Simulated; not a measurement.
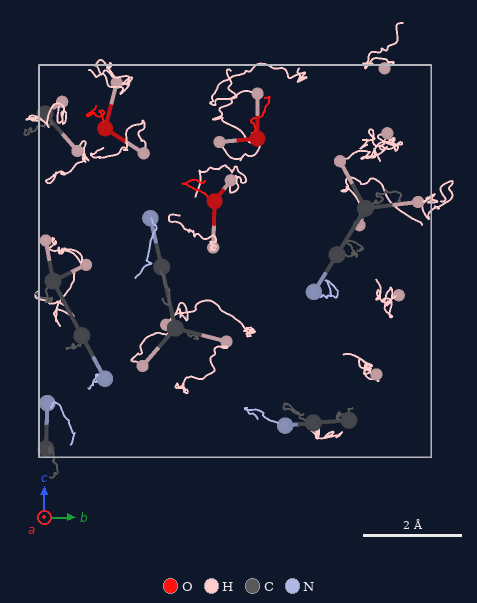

First-principles dynamics of a periodic cell with 3 H2O + 5 CH3CN at 0.82 g/cm³, 150 fs long. Lines trace each atom's path, in the colour of its element; spheres stand at the starting positions. Seen along the a axis in the simulation cell.

The calculation used DFT PBE, scalar-relativistic, plane waves, PAW. Run with plane-wave cutoff 420 eV; k-point mesh 1 × 1 × 1; Fermi-Dirac smearing 0.05 eV; low-accuracy preset; Langevin thermostat (NVT); set temperature 1000 K; time step 0.5 fs; H given the mass 2.014 u; friction 0.02 per fs.

**Describe the motion.**

Root-mean-square distances from the starting positions over the second half, with the common drift of all atoms taken out: H 1.03 Å, O 0.87 Å, N 0.76 Å, C 0.55 Å. The heavy atoms stay within a fraction of a molecule's size of their starting places; so short a run doesn't tell a liquid from a solid. The mean temperature in the second half is 822 K (standard deviation 97 K). The potential energy still changes at the end, so equilibrium isn't shown. The potential energy in the second half lies on average 96.5 meV per atom above the first frame.

Limits of the set-up: the program's low-accuracy preset was used; masses were changed (H 2.014 u), which shifts the vibrations; the periodic images lie only 8.1 Å apart, so the values are limited by the cell's size.

Cost: the PBE dynamics run behind this (39 atoms in its input) needed 10 min of wall time on one thread of Intel Xeon Platinum 8488C (Sapphire Rapids), with a peak memory of 0.59 GiB. Launch command: `dft run input.yaml --threads 1 --pin off --max-ram 3072MiB --backend cpu --events-out ev --progress --plain --runs-dir out`. The host was shared with other jobs. The program was a development build.
